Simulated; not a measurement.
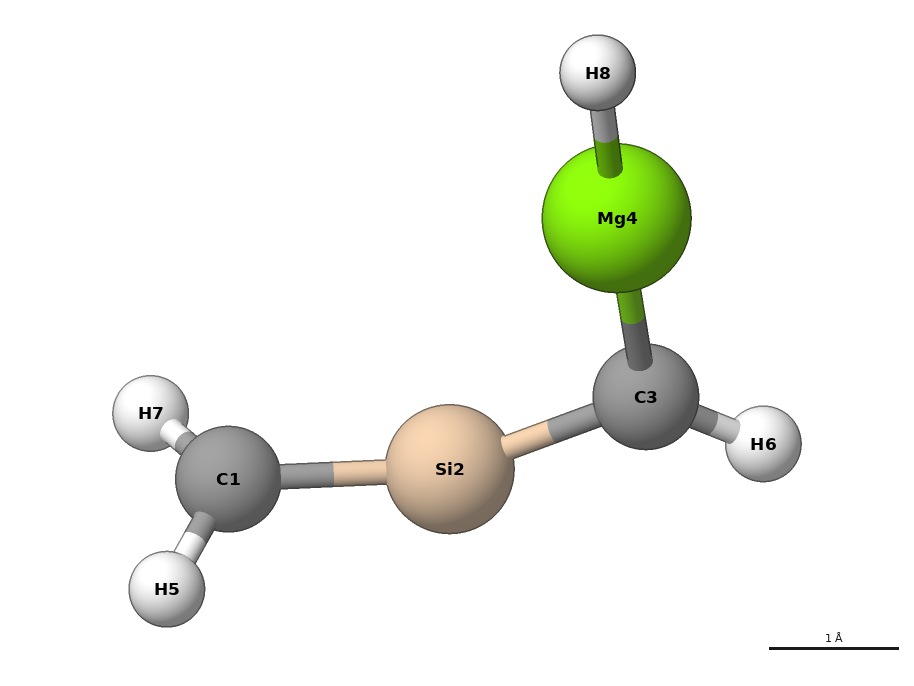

The atoms are numbered. The computed structure is the end point of a PBE-D4/def2-SVP optimisation. No frequency run is at hand to confirm it as a minimum.

Which atoms are bonded, and how long are the bonds?

| bond | length (Å) |
| --- | --- |
| C1–Si2 | 1.731 |
| C1–H5 | 1.103 |
| C1–H7 | 1.103 |
| Si2–C3 | 1.714 |
| C3–Mg4 | 2.067 |
| C3–H6 | 1.105 |
| Mg4–H8 | 1.704 |

Time and hardware: the calculation behind this (8 atoms in its input) took 66 s of wall time on 2 threads of Intel Xeon Platinum 8175M. The host was shared, so the time is rough. The program was a development build.
